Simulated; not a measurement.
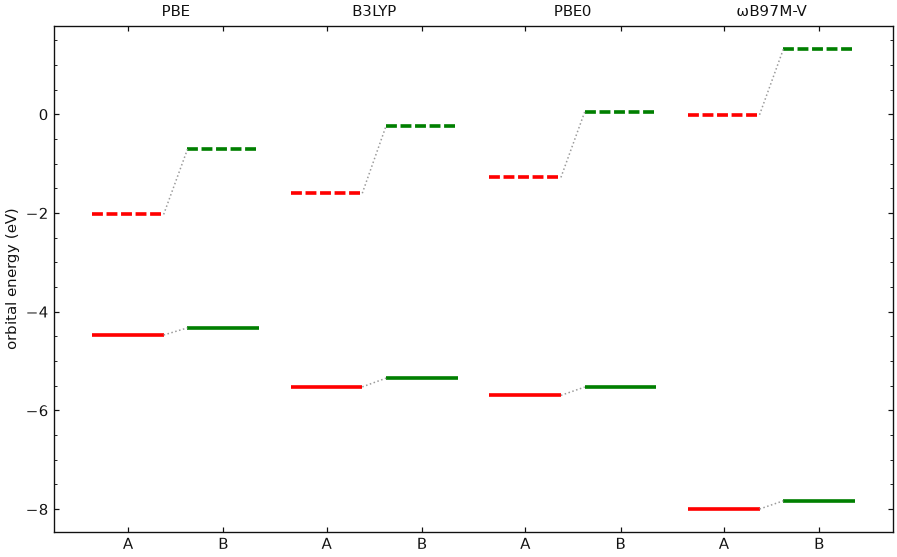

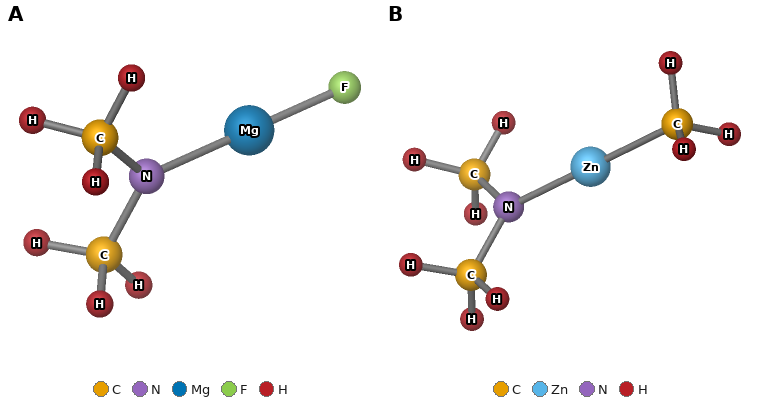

One change: A, C₂H₆FMgN (SMILES C[N](C)[Mg][F]), becomes B, C₃H₉NZn (SMILES [CH3][Zn][N](C)C). MgF (bound through Mg) on N is replaced by CH₃Zn (bound through Zn). HOMO (solid) and LUMO (dashed) computed in def2-TZVPP at PBE0-D4/def2-TZVP geometries, both minima by their frequencies, gas phase. Empty levels above zero depend strongly on the basis.

### What does the change do to HOMO and LUMO?

PBE: the HOMO rises by 0.15 eV, the LUMO rises by 1.32 eV, and the separation goes from 2.44 to 3.62 eV. B3LYP: the HOMO rises by 0.18 eV, the LUMO rises by 1.37 eV, and the separation goes from 3.92 to 5.11 eV. PBE0: the HOMO rises by 0.17 eV, the LUMO rises by 1.33 eV, and the separation goes from 4.42 to 5.58 eV. ωB97M-V: the HOMO rises by 0.17 eV, the LUMO rises by 1.33 eV, and the separation goes from 7.99 to 9.15 eV.

### Do the functionals agree on the effect?

They agree on the direction for both levels; the HOMO shift lies between 0.15 and 0.18 eV and the LUMO shift between 1.32 and 1.37 eV, while the separations themselves differ by up to 5.5 eV between functionals.

Known limits of this run: one conformer of each flexible molecule.
